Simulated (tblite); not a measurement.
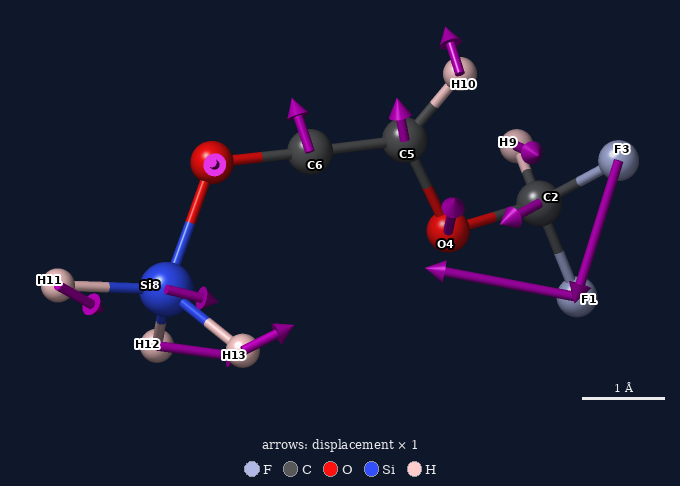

This is a relaxation of C$_{3}$H$_{5}$F$_{2}$O$_{2}$Si (multiplicity 2). The starting structure is drawn; purple arrows show the displacements, at their true length. The two geometries are superimposed by the best rigid fit.

The picture is a ball-and-stick view, seen at a tilt.

Level of theory: GFN2-xTB geometry optimisation, gas phase in tblite. 

Atoms of which element are displaced furthest, and by how much?

Fluorine: up to 1.90 Å, against 1.16 Å for hydrogen.

What happened in the run?

Over 128 geometry steps the energy falls by 19.1 kcal/mol. An F atom moves most after the best rigid fit: 1.90 Å. Largest moves by element: F 1.90 Å, H 1.16 Å, O 0.90 Å, Si 0.74 Å, C 0.71 Å. Some distances before and after: C–O 1.426 → 1.341 Å, C–O 1.335 → 1.276 Å, C–O 1.379 → 1.433 Å, H–Si 1.494 → 1.458 Å. Among the angles between lasting bonds that change: C–C–O 179.2° → 136.8°, C–O–Si 116.8° → 135.2°, O–Si–H 109.3° → 97.0°. Groups turn about C–O by about 100°, C–O by about 40°. The run took 0.6 s on 1 thread of Arm Neoverse V2, with other jobs on the host.
